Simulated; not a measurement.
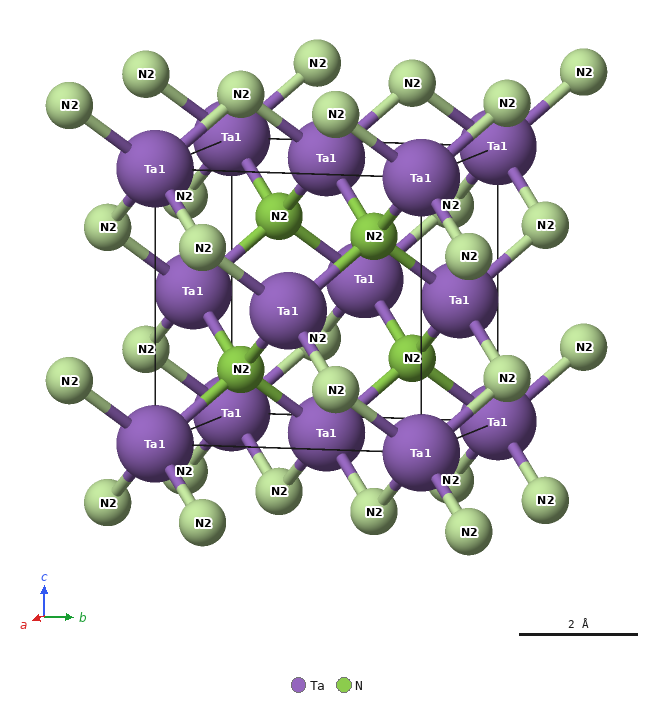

Fig. 1: The structure (ball-and-stick view of the cell 4 times as large as that of the calculation, set on its symmetry axes, seen slightly off an axis; neighbours outside the cell are drawn fainter; atoms are numbered from 1 in the order of the input). An atom can appear more than once, as a periodic image.

**Single-point calculation of TaN**

The run: single-point calculation of TaN (2 atoms in the cell). Method and program: DFT, r2SCAN, plane waves, PAW, spin-polarised.

The structure was built on a prototype by a generator; it need not be a known phase. Figures and captions count atoms from 1; the log counts them from 0 in places.

Input:
```yaml
crystal:
  lattice:
    - [0.0, 2.3665051011, 2.3665051011]
    - [2.3665051011, 0.0, 2.3665051011]
    - [2.3665051011, 2.3665051011, 0.0]
  atoms:
    - { symbol: Ta, position: [0.0, 0.0, 0.0], spin: 2.0 }
    - { symbol: "N", position: [0.25, 0.25, 0.25] }
basis:
  ecutwfc: 500
  ecutrho_ratio: 4
kpoints:
  mp_grid: { grid: [12, 12, 12] }
hamiltonian:
  xc: r2scan
scf:
  occupations: { method: methfessel_paxton, width: 0.001 }
output:
  forces: true
  stress: true
  write_density: true
  write_potential: true
  elf: true
  volumetric_format: npy
magnetization:
  spin_polarized: true
```

Launch command:
```bash
dft run input.yaml --threads 2 --pin off --max-ram 2662MiB --backend cpu --events-out ev --progress --plain --runs-dir out
```

Log:
```
Engine: dft, aarch64-unknown-linux-gnu
Pseudopotentials: kind: paw
Pseudopotential: Ta, paw, valence charge 13, recommended cutoff 500 eV (meta_gga), Ta.paw
Pseudopotential: N, paw, valence charge 5, recommended cutoff 500 eV (meta_gga), N.paw
Functional definition: r2SCAN
  parameter k0 = 0.174
  parameter k1 = 0.065
  parameter a1 = 4.9479
  exchange = r2scan_x(k0 = k0, k1 = k1, a1 = a1)
  correlation = r2scan_c
Crystal: 2 atoms, lattice volume = 26.506 Å³
Basis set: ecut = 500 eV, 645 PW (Γ), exchange–correlation on 100×100×100 points (64 copies of the dense FFT grid, shifted against one another)
Bands: 14, of which v1, the nominal top of the filled ones, is band 9 counted from 1 (8 counted from 0)
Symmetry: 24 space group operations
Space group: F-43m (ITA 216), of the structure as read, at distance tolerance 3.0e-5 Å
Magnetic group: BNS 216.74 (UNI 1576), of the structure as read, at distance tolerance 3.0e-5 Å
k-points: 72 of 1728 (time reversal used)
Non-local potential: Ta, projectors of the file, l = 0: 3, l = 1: 2, l = 2: 2, l = 3: 1
Non-local potential: N, projectors of the file, l = 0: 2, l = 1: 2, l = 2: 1
PAW form: soft (Blöchl's): semilocal exchange-correlation on the pseudo side does not see the compensation charge
PAW frozen core: Ta, regenerated for the run's functional (the file was generated under x = pbe(κ = 0.804, μ = 0.2195149727645171), c = pbe(β = 0.06672455060314922))
PAW frozen core: N, regenerated for the run's functional (the file was generated under x = pbe(κ = 0.804, μ = 0.2195149727645171), c = pbe(β = 0.06672455060314922))
PAW one-centre angular grid: Ta, 590 points (default); XC on 160 Gauss nodes
PAW one-centre angular grid: N, 302 points (default); XC on 160 Gauss nodes
Initial density: superposition of atomic densities (chi_scale 0.1, normalization cell, long waves kept (reshape's long-wave potential 0.00 eV rms))
Starting moments: Σ|m| = 2 μB on 1 of 2 sites
Initial wavefunctions: pseudopotential atomic-orbital guess
Functional: x = r2scan, c = r2scan; τ floored in thin density (d = 2e-4 eV/Å³)
SCF iter   1: F=—  HF=-10330.108246 eV  |F-HF|=—  |Δ(HF+E_count)|=         —  Δρ=4.75e-2 (↑4.19e-2 ↓4.75e-2)  dr2=1.49e0  dr2_τ=1.08e-1  dr2_m=1.94e-1  M=0.868 μB ∫|m|=0.990 μB  β_m=0.53  ethr=3.10e-3  ⟨swp⟩=6.2  Hψ=10963  notcnv=0
Mixer restart at iter 1: flushing history
preconditioner: auto → none  [insulator: Δε(μ)=0.012 eV  Ē_g=12.393 eV  σ=0.001 eV  W_gap=0.75  n_scr=8 (ndim 8)  ℏωp=22.8 eV  f_vac=0.000  D(μ)=12.48/eV (n_scr^D=338)  ε∞_Penn≈4.4]
SCF iter   2: F=—  HF=-10330.162082 eV  |F-HF|=—  |Δ(HF+E_count)|=   5.38e-2  Δρ=2.45e-2 (↑2.25e-2 ↓2.45e-2)  dr2=1.57e-1  dr2_τ=1.45e-2  dr2_m=6.32e-2  M=0.729 μB ∫|m|=0.858 μB  β_m=0.65  ethr=3.10e-3  ⟨swp⟩=2.0  Hψ=4483  notcnv=0  defer=135  κ⁻¹=1.0e0(r=1)
SCF iter   3: F=—  HF=-10331.030766 eV  |F-HF|=—  |Δ(HF+E_count)|=         —  Δρ=2.90e-2 (↑2.90e-2 ↓2.50e-2)  dr2=8.38e-2  dr2_τ=1.27e-2  dr2_m=1.41e-1  M=0.072 μB ∫|m|=0.137 μB  β_m=1.00  ethr=8.71e-4  ⟨swp⟩=2.1  Hψ=2983  notcnv=0  defer=135
Mixer restart at iter 3: flushing history
SCF iter   4: F=—  HF=-10330.763596 eV  |F-HF|=—  |Δ(HF+E_count)|=   2.67e-1  Δρ=8.85e-3 (↑7.40e-3 ↓8.85e-3)  dr2=7.59e-2  dr2_τ=1.95e-3  dr2_m=8.78e-4  M=0.049 μB ∫|m|=0.074 μB  β_m=0.93  ethr=2.78e-4  ⟨swp⟩=2.6  Hψ=4020  notcnv=0  defer=136
SCF iter   5: F=—  HF=-10330.757788 eV  |F-HF|=—  |Δ(HF+E_count)|=   5.81e-3  Δρ=2.40e-3 (↑1.14e-3 ↓2.40e-3)  dr2=2.45e-3  dr2_τ=5.98e-4  dr2_m=3.18e-4  M=0.021 μB ∫|m|=0.034 μB  β_m=0.48  ethr=2.78e-4  ⟨swp⟩=2.4  Hψ=3647  notcnv=0  defer=121  κ⁻¹=1.0e0(r=1)
SCF iter   6: F=—  HF=-10330.759671 eV  |F-HF|=—  |Δ(HF+E_count)|=   1.88e-3  Δρ=1.59e-3 (↑8.10e-4 ↓1.59e-3)  dr2=6.08e-4  dr2_τ=1.16e-5  dr2_m=2.05e-4  M=0.007 μB ∫|m|=0.018 μB  β_m=0.31  ethr=1.36e-5  ⟨swp⟩=2.6  Hψ=3738  notcnv=0  defer=138  κ⁻¹=1.7e-2(r=2)
SCF iter   7: F=—  HF=-10330.760234 eV  |F-HF|=—  |Δ(HF+E_count)|=   5.63e-4  Δρ=8.22e-4 (↑5.13e-4 ↓8.22e-4)  dr2=1.25e-4  dr2_τ=4.51e-6  dr2_m=5.98e-5  M=0.007 μB ∫|m|=0.014 μB  β_m=1.00  ethr=3.38e-6  ⟨swp⟩=2.7  Hψ=3500  notcnv=0  defer=138  κ⁻¹=2.2e-3(r=3)
SCF iter   8: F=—  HF=-10330.760515 eV  |F-HF|=—  |Δ(HF+E_count)|=         —  Δρ=2.62e-4 (↑1.52e-4 ↓2.62e-4)  dr2=1.92e-5  dr2_τ=5.44e-7  dr2_m=2.68e-6  M=0.007 μB ∫|m|=0.009 μB  β_m=1.20  ethr=6.95e-7  ⟨swp⟩=2.2  Hψ=3581  notcnv=0  defer=138
Mixer restart at iter 8: flushing history
iteration 8: the input's own smearing fills from here on; a Gaussian of 0.001 eV has filled iterations ahead of it
SCF iter   9: F=—  HF=-10330.760520 eV  |F-HF|=—  |Δ(HF+E_count)|=   4.88e-6  S|Δr|=    0.00e0  Δρ=1.30e-4 (↑1.16e-4 ↓1.30e-4)  dr2=5.21e-6  dr2_τ=3.35e-7  dr2_m=3.88e-7  M=0.007 μB ∫|m|=0.008 μB  β_m=1.20  ethr=1.07e-7  ⟨swp⟩=2.1  Hψ=2868  notcnv=0  defer=138  κ⁻¹=1.0e0(r=1)
SCF iter  10: F=—  HF=-10330.760526 eV  |F-HF|=—  |Δ(HF+E_count)|=   5.29e-6  S|Δr|=    0.00e0  Δρ=7.11e-5 (↑6.72e-5 ↓7.11e-5)  dr2=1.82e-6  dr2_τ=5.05e-8  dr2_m=1.66e-8  M=0.007 μB ∫|m|=0.007 μB  β_m=1.20  ethr=2.89e-8  ⟨swp⟩=2.0  Hψ=2990  notcnv=0  defer=138  κ⁻¹=1.2e-1(r=2)
SCF iter  11: F=—  HF=-10330.760530 eV  |F-HF|=—  |Δ(HF+E_count)|=   4.54e-6  S|Δr|=    0.00e0  Δρ=1.83e-5 (↑1.83e-5 ↓1.72e-5)  dr2=1.17e-7  dr2_τ=4.90e-9  dr2_m=8.57e-9  M=0.007 μB ∫|m|=0.007 μB  β_m=1.20  ethr=1.01e-8  ⟨swp⟩=2.1  Hψ=3230  notcnv=0  defer=138  κ⁻¹=1.6e-2(r=3)
iter 12 did not close the SCF: its close was put off for a magnetic moment that had not settled (scf_convergence_deferred on its scf_iter line)
SCF iter  12: F=-10330.760531 eV  HF=-10330.760531 eV  |F-HF|=1.12e-7  |Δ(HF+E_count)|=   9.20e-7  S|Δr|=    0.00e0  Δρ=4.48e-6 (↑4.26e-6 ↓4.48e-6)  dr2=8.15e-9  dr2_τ=2.79e-10  dr2_m=7.37e-10  M=0.007 μB ∫|m|=0.007 μB  β_m=1.20  ethr=5.56e-10  ⟨swp⟩=12.8  Hψ=12587  notcnv=0  κ⁻¹=1.6e-3(r=4)
iter 13 did not close the SCF: its close was put off for a magnetic moment that had not settled (scf_convergence_deferred on its scf_iter line)
SCF iter  13: F=-10330.760531 eV  HF=-10330.760531 eV  |F-HF|=2.49e-8  |Δ(HF+E_count)|=   9.53e-8  S|Δr|=    0.00e0  Δρ=2.26e-6 (↑2.26e-6 ↓2.04e-6)  dr2=1.40e-9  dr2_τ=7.78e-11  dr2_m=1.45e-10  M=0.007 μB ∫|m|=0.007 μB  β_m=1.20  ethr=4.53e-11  ⟨swp⟩=5.1  Hψ=10172  notcnv=0  κ⁻¹=2.0e-4(r=5)
iter 14 did not close the SCF: its close was put off for a magnetic moment that had not settled (scf_convergence_deferred on its scf_iter line)
SCF iter  14: F=-10330.760531 eV  HF=-10330.760531 eV  |F-HF|=7.43e-9  |Δ(HF+E_count)|=   1.86e-8  S|Δr|=    0.00e0  Δρ=1.10e-6 (↑1.10e-6 ↓1.08e-6)  dr2=3.36e-10  dr2_τ=1.23e-11  dr2_m=2.19e-11  M=0.007 μB ∫|m|=0.007 μB  β_m=1.20  ethr=7.78e-12  ⟨swp⟩=4.8  Hψ=9251  notcnv=0  κ⁻¹=3.0e-5(r=6)
SCF iter  15: F=-10330.760531 eV  HF=-10330.760531 eV  |F-HF|=1.16e-9  |Δ(HF+E_count)|=   6.71e-9  S|Δr|=    0.00e0  Δρ=3.78e-7 (↑3.78e-7 ↓3.66e-7)  dr2=5.03e-11  dr2_τ=1.09e-12  dr2_m=2.77e-13  M=0.007 μB ∫|m|=0.007 μB  ethr=1.87e-12  ⟨swp⟩=4.6  Hψ=9118  notcnv=0
SCF 1 converged in 15 iterations: F = -10330.760531 eV  dr2 = 5.03e-11
  greatest PAW one-centre occupation: 0.998 electrons in one spin orbital (limit 2), on the Ta atom at site 0 (counted from 0), in its partial waves of l = 0
```

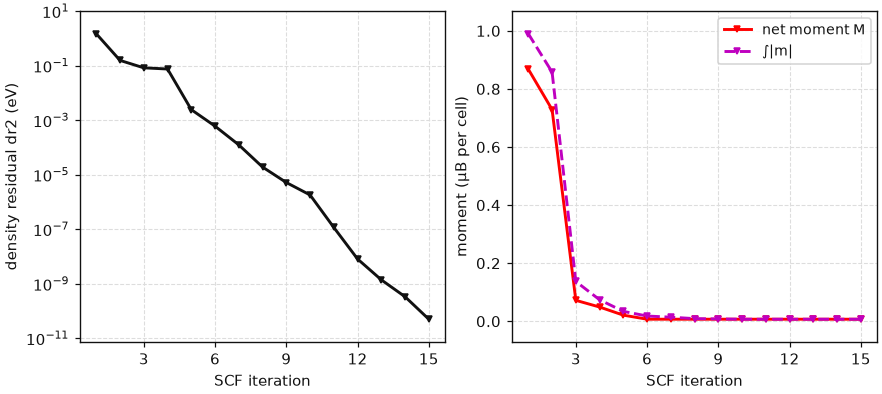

Fig. 2: Convergence of the self-consistent field: density residual dr2 and magnetic moment against the SCF iteration. The residual falls at every step. The net moment goes from 0.9 to 0.0 μB per cell, and ∫|m| falls to zero.

```
this state was not tested for a lower state beside it, because cold or Methfessel-Paxton smearing, or corrected tetrahedra, fill the levels in a way that the test cannot read (fill_not_monotonic; see scf.lower_state_search)
SCF converged after 15 iterations
Magnetization: 0.0069 μB (9.0035 up, 8.9965 down)
Absolute magnetization: 0.0071 μB (∫|ρ↑−ρ↓|, with the PAW one-centre terms)
Spin contamination: 0.0000 ħ² per cell (⟨S²⟩ above its minimum at these occupations)
Per-site moments (μB) at R_I (Å): [(0.002814609072893156, 0.8453995834919505), (0.0008750463272432213, 0.8453995834919505)]
Free energy (F): -10330.760531 eV
Harris-Foulkes:  -10330.760531 eV  (|F-HF|=1.16e-9)
Internal energy: -10330.760529 eV  (E = F + TS)
E sigma→0 (E₀):  -10330.760531 eV
Entropy (-TS):   -0.000002 eV (-0.001 meV/atom)
Fermi energy:    16.854977 eV
--- Per-component energies (eV) ---
  E_band       = -142.640667
  E_kinetic    = 499.175388
  E_local      = -851.633671  (includes V_loc(G=0)·N_el)
  E_nonlocal   = 59.941907
  E_hartree    = 290.357832
  E_xc         = -264.024419
  E_vxc        = -306.318101  (∫ρ·V_xc dr)
  E_paw        = -8552.159503  (= ΣΔE_a)
  E_vpaw       = -140.477296  (= ΣTr[D̂ρ^β])
  E_aug_tail   = 0.000116  (compensation charges beyond the density's cutoff)
  E_vtau       = 15.955226  (kinetic-family band-sum trace: ∫τ·v_τ [+ j·A + Jᵃ·Aᵃ] dr)
  E_ewald      = -1511.632336
  E_core_change = -0.785845  (= ΣΔE_core)
  E_smearing   = -0.000002  (= −TS)
  E_closure    = 0.000000  (closes the sum)
  Σ components = -10330.760531   (vs F -10330.760531, Δ=0.00e0)
--- Forces (eV/Å), atoms counted from 1 ---
  atom   1  Ta     0.00000000    -0.00000000    -0.00000000
  atom   2  N     -0.00000000     0.00000000    -0.00000000
  max |Σ_I F_I| component: 1.85e-16 eV/Å
--- Stress (GPa, compression-positive) ---
       -0.025429      -0.000000      -0.000000
       -0.000000      -0.025429      -0.000000
       -0.000000      -0.000000      -0.025429
  P = ⅓ Tr σ = -0.0254 GPa (-0.254 kbar)
--- Band table (eV; the first three rows and the last of 144) ---
  k-point 0 ↑: bands = ["-54.4262", "-20.1715", "-20.1715", "-20.1715", "-1.9599", "9.2979", "9.2979", "9.2979", "15.5921", "17.3460", "17.3460", "22.7417", "22.7417", "22.7417"]
  k-point 1 ↑: bands = ["-54.4246", "-20.2054", "-20.1760", "-20.1760", "-1.8709", "9.1627", "9.3586", "9.3586", "15.9811", "17.2424", "17.2424", "22.5366", "22.8754", "22.8754"]
  k-point 2 ↑: bands = ["-54.4202", "-20.2968", "-20.1882", "-20.1882", "-1.6339", "8.9125", "9.5177", "9.5177", "16.9127", "17.0568", "17.0568", "22.0754", "23.0608", "23.0608"]
  k-point 71 ↓: bands = ["-54.3913", "-20.5547", "-20.4312", "-20.3371", "-0.3859", "9.2956", "10.0104", "11.5981", "13.9287", "16.7489", "18.9170", "20.5262", "22.1885", "27.5389"]
```

File rho_z.tsv:
```
# z_ang	rho[e/angstrom^3]	rho_spin[e/angstrom^3]
# format = dft-planar-average/11
# lattice	0.000000000	2.366505101	2.366505101
# lattice	2.366505101	0.000000000	2.366505101
# lattice	2.366505101	2.366505101	0.000000000
# sites	2
# site	73	0.000000000	0.000000000	0.000000000
# site	7	1.183252551	1.183252551	1.183252551
0.000000	1.113733e0	3.255574e-4
0.133870	1.160522e0	3.531373e-4
0.267739	1.191690e0	3.954693e-4
0.401609	1.189699e0	4.390187e-4
0.535479	1.138363e0	4.622597e-4
0.669349	1.039088e0	4.452036e-4
0.803218	9.128215e-1	3.844908e-4
0.937088	7.843730e-1	3.009188e-4
1.070958	6.669418e-1	2.230000e-4
1.204828	5.604504e-1	1.643726e-4
1.338697	4.617294e-1	1.243634e-4
1.472567	3.743184e-1	1.007040e-4
1.606437	3.048186e-1	9.187368e-5
1.740307	2.547103e-1	9.510062e-5
1.874176	2.221390e-1	1.080700e-4
2.008046	2.061820e-1	1.292792e-4
2.141916	2.093527e-1	1.572856e-4
2.275786	2.408342e-1	1.912165e-4
2.409655	3.119336e-1	2.294331e-4
2.543525	4.258104e-1	2.671384e-4
2.677395	5.724308e-1	2.973143e-4
2.811265	7.294022e-1	3.146118e-4
2.945134	8.703610e-1	3.188847e-4
3.079004	9.790363e-1	3.159648e-4
3.212874	1.056230e0	3.151107e-4
```

File v_z.tsv:
```
# z_ang	v_es[eV]	v_tot_up[eV]	v_tot_dn[eV]
# format = dft-planar-average/11
# xc	r2scan
# density_cutoff_ev	2000
# datasets	Ta=:simpson_from_first_knot:soft:shift=0	N=:simpson_from_first_knot:soft:shift=0
# lattice	0.000000000	2.366505101	2.366505101
# lattice	2.366505101	0.000000000	2.366505101
# lattice	2.366505101	2.366505101	0.000000000
# sites	2
# site	73	0.000000000	0.000000000	0.000000000
# site	7	1.183252551	1.183252551	1.183252551
0.000000	-1.107408e0	-1.703535e1	-1.703436e1
0.133870	-1.698233e0	-1.798604e1	-1.798379e1
0.267739	-1.955171e0	-1.842561e1	-1.842145e1
0.401609	-1.794224e0	-1.817862e1	-1.817238e1
0.535479	-1.161927e0	-1.710476e1	-1.709774e1
0.669349	-3.415483e-2	-1.529899e1	-1.529269e1
0.803218	1.584286e0	-1.287311e1	-1.286760e1
0.937088	3.658482e0	-9.961054e0	-9.956486e0
1.070958	6.109912e0	-6.759690e0	-6.756047e0
1.204828	8.752683e0	-3.476862e0	-3.474068e0
1.338697	1.128440e1	-4.201371e-1	-4.186917e-1
1.472567	1.341038e1	2.251797e0	2.252897e0
1.606437	1.493078e1	4.425884e0	4.426704e0
1.740307	1.568733e1	5.695777e0	5.694520e0
1.874176	1.570259e1	6.036787e0	6.035703e0
2.008046	1.517918e1	5.777458e0	5.780034e0
2.141916	1.417548e1	4.797694e0	4.802757e0
2.275786	1.274187e1	3.086808e0	3.092327e0
2.409655	1.100206e1	8.390342e-1	8.443691e-1
2.543525	9.042846e0	-1.968973e0	-1.964167e0
2.677395	6.939228e0	-5.160761e0	-5.156412e0
2.811265	4.793514e0	-8.370081e0	-8.367117e0
2.945134	2.763276e0	-1.132310e1	-1.132207e1
3.079004	1.032833e0	-1.378148e1	-1.378105e1
3.212874	-2.347192e-1	-1.564636e1	-1.564579e1
```

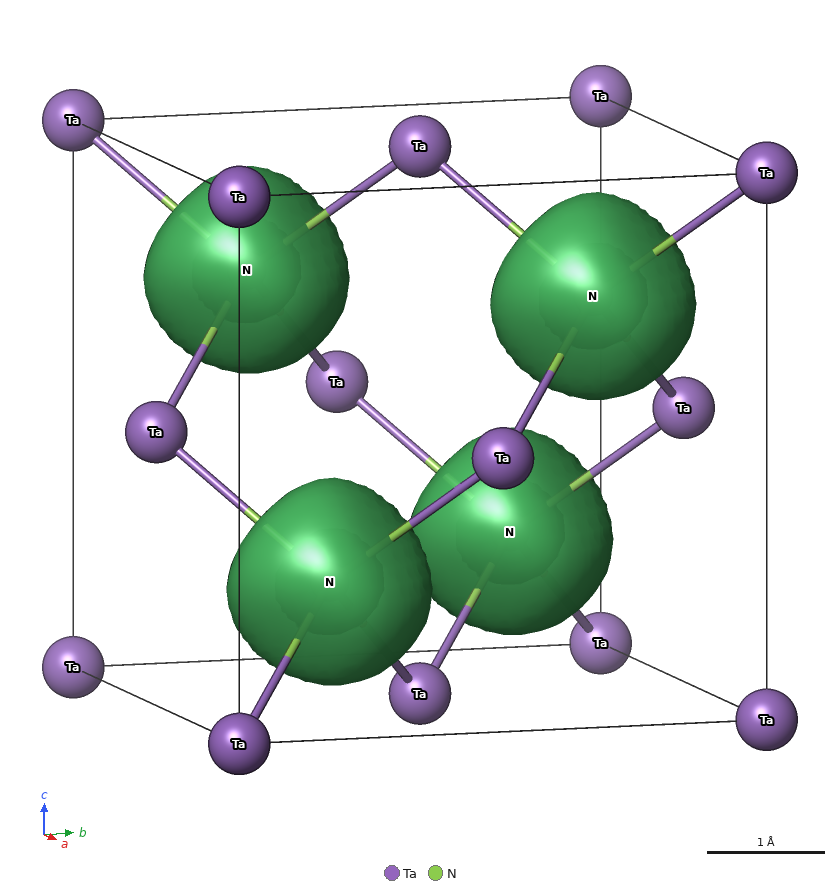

Fig. 3: Isosurface of the electron localisation function at 0.7 (green), seen slightly off an axis. Core shells and regions of very low density are left out. Sticks mark near contacts. The outline is the cell set on symmetry axes. Profiles from the grid: Ta–N (2.05 Å): the ELF peaks at about 0.80 in the valence shell of N, 0.6 Å from its nucleus, and drops to about 0.25 between the two atoms. The fields are those of the smooth PAW valence density.

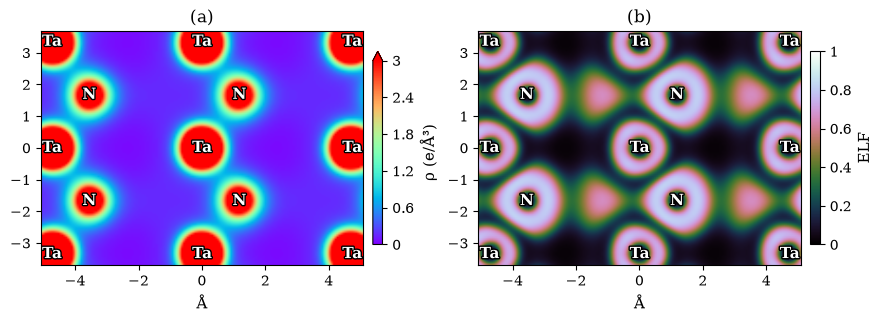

Fig. 4: (a) valence charge density (pseudo); (b) electron localisation function on the (101) plane of the conventional cell. Ta–N (2.05 Å): the density is about 0.82 e/Å³ at the midpoint; the ELF peaks at about 0.80 in the valence shell of N, 0.6 Å from its nucleus, and drops to about 0.25 between the two atoms. Away from the nuclei the density in this plane falls to 0.04 e/Å³ at its lowest.  The strong features right at Ta lie inside the PAW spheres (semicore, d or f shells) and say nothing about bonding.

Results in brief:

- outcome: converged
- space group (tolerance 0.01 Å): F-43m (216)
- electrons treated: 18
- free energy: −10330.7605 eV
- Fermi energy: 16.855 eV
- net moment of the cell: 0.01 μB
- integrated absolute moment: 0.01 μB
- pressure: −0.03 GPa
- largest force (length of the vector): under 0.001 eV/Å
- hardware: 2 threads of Arm Neoverse V2, 24 GiB of memory available, shared host
- wall time: 11 s (CPU time 21 s)
- peak memory: 0.42 GiB

Remarks:

Settings chosen away from the usual ones: scf.occupations.method = "methfessel_paxton", scf.occupations.width = 0.001. Warnings of the run: the state was not tested for a lower one. Spin–orbit coupling is left out, which matters for Ta.
